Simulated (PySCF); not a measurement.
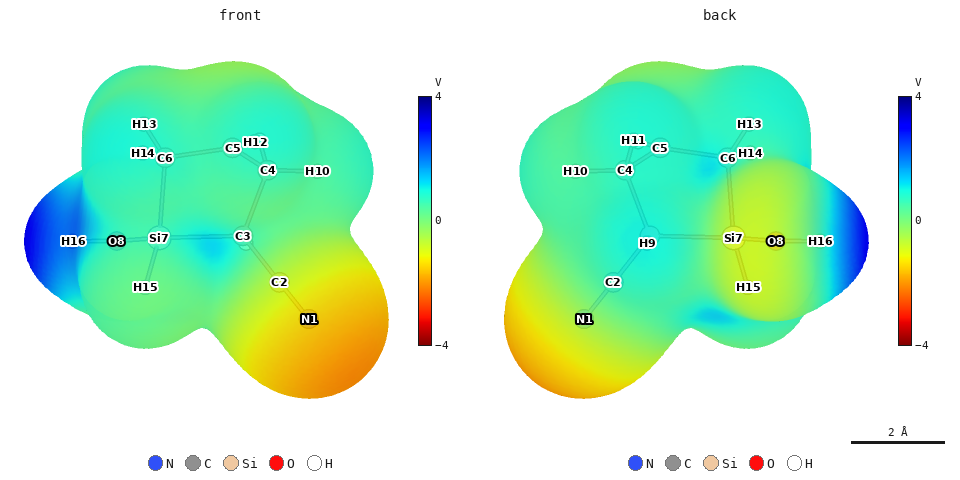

Figure 1: C5H8NOSi (doublet). The electrostatic potential painted on the density surface at 0.002 e/bohr³, seen from the front and from behind; the colour scale runs from red (negative) to blue (positive).

Geometry: GFN2-xTB.

Method: PySCF 2.14.0, density-fitted response routines, UKS B3LYP, pcH-1 on C H N O Si, non-relativistic, mean-field spin-orbit, GIAO.

| atom | x (Å) | y (Å) | z (Å) |
| --- | --- | --- | --- |
| N | -2.5708 | 2.0345 | 0.2382 |
| C | -1.7434 | 1.3867 | -0.2197 |
| C | -0.7140 | 0.5609 | -0.7595 |
| C | -1.0523 | -0.9450 | -0.4975 |
| C | -0.3970 | -1.3653 | 0.7588 |
| C | 0.9987 | -0.9150 | 0.8980 |
| Si | 0.9499 | 0.8598 | 0.1496 |
| O | 2.0245 | 1.1529 | -1.0368 |
| H | -0.6489 | 0.7677 | -1.8301 |
| H | -2.1312 | -1.1059 | -0.4700 |
| H | -0.6468 | -1.5077 | -1.3464 |
| H | -0.9822 | -1.6304 | 1.6204 |
| H | 1.6695 | -1.5154 | 0.2724 |
| H | 1.3537 | -0.9913 | 1.9223 |
| H | 0.9332 | 1.9117 | 1.1583 |
| H | 2.9495 | 1.3108 | -0.8695 |

### Which sites attract a positive test charge, and which a negative one?

A positive charge is drawn to the negative regions and a negative charge to the positive ones. The most negative region (about −2.1 V, or −48 kcal/mol for a unit charge) lies over N1, the most positive (about +3.1 V, or +71 kcal/mol for a unit charge) over H16. N1 is a likely acceptor of a hydrogen bond.

Cost: the PySCF run behind this (16 atoms in its input) needed 2.8 min of wall time on one thread of Arm Neoverse N1, with a peak memory of 0.97 GiB. The host was shared with other jobs.
